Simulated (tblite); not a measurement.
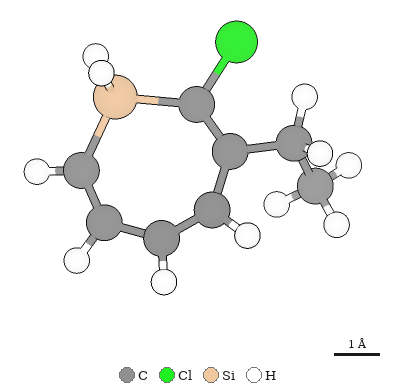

C₈H₁₁ClSi, before the relaxation. Style: ball-and-stick. Shown face on.

All numbers below come from tblite 0.8.0, GFN2-xTB geometry optimisation, gas phase.

```xyz
21

C     2.5997   -0.5341   -0.8287
C     2.0667   -0.1314    0.5267
C     0.5927   -0.0236    0.4767
C     0.0971    1.1799    0.7640
Cl    1.3160    2.3706    1.1902
Si   -1.6839    1.7162    0.8071
C    -2.6428    0.6758   -0.3936
C    -2.3926   -0.5538   -0.7871
C    -1.3175   -1.4433   -0.4173
C    -0.1218   -1.2389    0.0957
H     2.8091   -1.6282   -0.8455
H     1.8092   -0.3779   -1.5961
H     3.5458   -0.0348   -1.0166
H     2.5276    0.7953    0.9188
H     2.3912   -0.9360    1.2263
H    -1.7188    3.1302    0.3568
H    -2.1862    1.5867    2.1732
H    -3.5312    1.1077   -0.8316
H    -3.0892   -0.9896   -1.4959
H    -1.5277   -2.4930   -0.5804
H     0.4477   -2.1611    0.2566
```

### What does the optimiser find from here?

The atom that moves furthest after the best rigid fit is H11 (0.98 Å). By element the largest moves are H 0.98 Å, Cl 0.56 Å, C 0.39 Å, Si 0.17 Å. Among the contacts that change: Cl5–H14 2.006 → 2.522 Å, C2–Cl5 2.695 → 3.046 Å, C2–C3 1.479 → 1.509 Å, C9–C10 1.317 → 1.346 Å. Bond angles that change, for instance: C2–C3–C4 115.4° → 123.2°, H12–C1–H13 115.8° → 108.6°, C4–Si6–C7 108.5° → 102.0°. Among other motions, torsion angles change about C1–C2 by about 40°, C4–Si6 by about 25°, Si6–C7 by about 25°. Over 127 geometry steps the energy falls by 16.8 kcal/mol. Cost: 4.5 s on 1 thread of Intel(R) Xeon(R) Processor @ 2.50GHz (shared host).

Final geometry:

```xyz
21

C     2.5181   -0.5046   -0.9654
C     2.1085   -0.2124    0.4788
C     0.6211    0.0243    0.5656
C     0.0794    1.2429    0.7202
Cl    1.1021    2.6498    0.7524
Si   -1.7640    1.5995    0.8983
C    -2.4731    0.7292   -0.5974
C    -2.1980   -0.5490   -0.8826
C    -1.3364   -1.4351   -0.1434
C    -0.1691   -1.1869    0.4797
H     1.9970   -1.3831   -1.3410
H     2.2696    0.3398   -1.6041
H     3.5893   -0.6829   -1.0265
H     2.6511    0.6617    0.8387
H     2.3765   -1.0637    1.1098
H    -1.9955    3.0421    0.8444
H    -2.2567    1.0276    2.1581
H    -3.1330    1.2665   -1.2660
H    -2.6902   -1.0224   -1.7277
H    -1.6477   -2.4741   -0.1810
H     0.3423   -2.0523    0.8885
```

The end point in the same view:

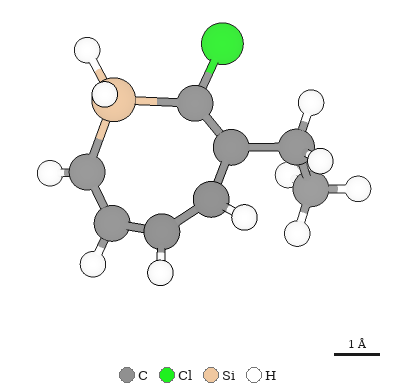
